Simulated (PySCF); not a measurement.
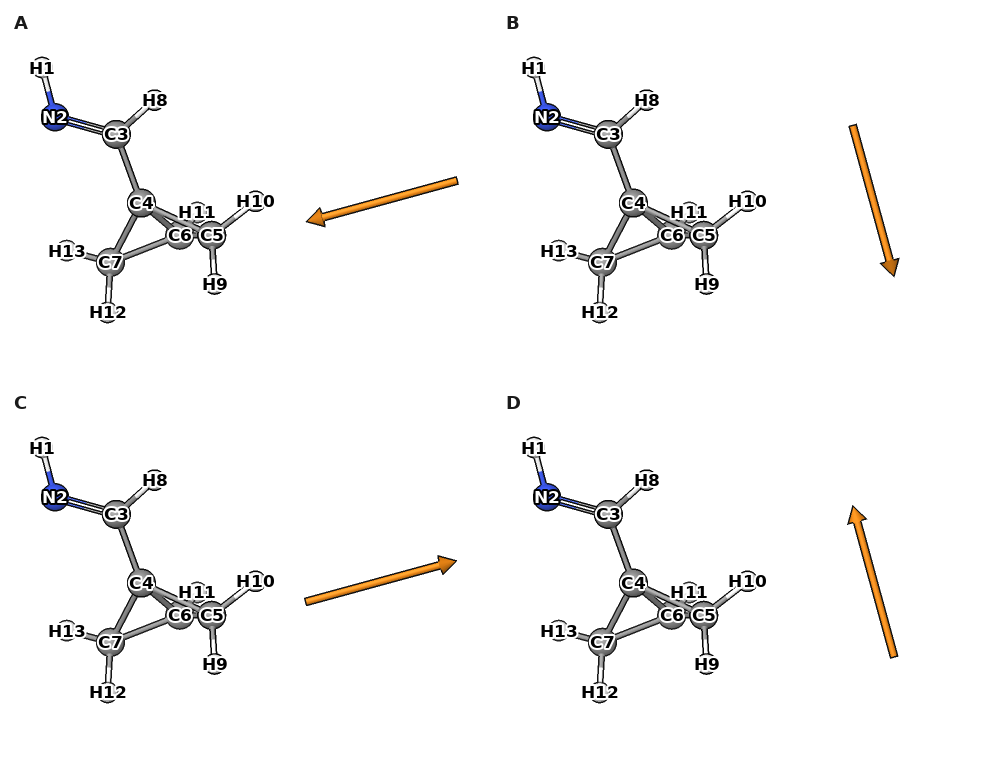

The same molecule four times, each with an arrow. The computed structure is the end point of a GFN2-xTB optimisation. No frequency run is at hand to confirm it as a minimum. Method: B3LYP/def2-SVPD, gas phase (PySCF 2.14.0).

Which arrow points along the dipole moment, from the negative to the positive end?

Answer. C. The dipole moment is 1.99 D; it points from the side of H13 to the side of H10 (the outermost atoms at the two ends).

The TDDFT B3LYP/def2-SVPD run behind this (13 atoms in its input) took 18 s of wall time on one thread (processor not recorded).
